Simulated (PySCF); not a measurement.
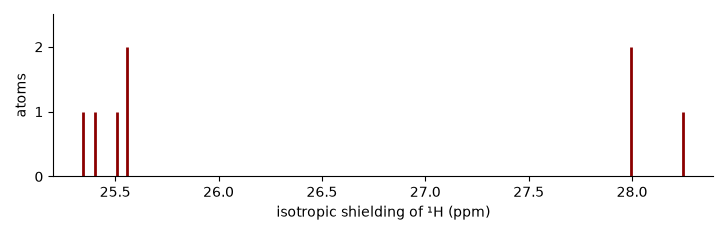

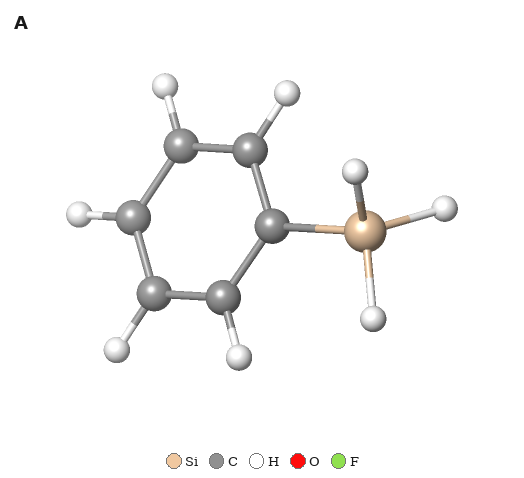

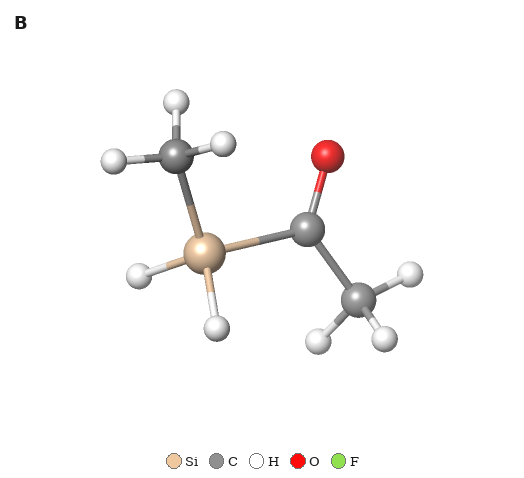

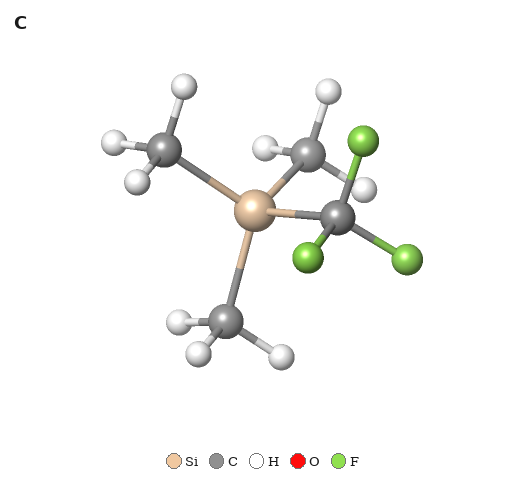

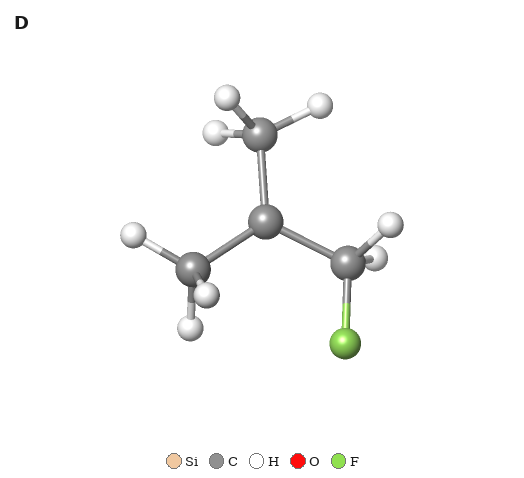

The sticks are computed shieldings of one of the molecules, for one fixed geometry (PBE0-D3(BJ)/def2-SVP) with near-equal lines merged to their mean. Low shielding means a high chemical shift. Method: GIAO PBE0/pcSseg-0 NMR shielding, non-relativistic, gas phase (PySCF 2.14.0).

Match the spectrum to a structure.

Answer. A, `[SiH3]c1ccccc1`. Its 8 H atoms give lines at 25.35, 25.40, 25.51, 25.56 (2 atoms), 28.00 (2 atoms), 28.25 ppm.

Time and hardware: 4 timed runs behind this (PBE0/pcSseg-0 NMR shielding; inputs of 13 to 17 atoms) needed 3.1 to 28 s of wall time each, on one thread (processor not recorded).
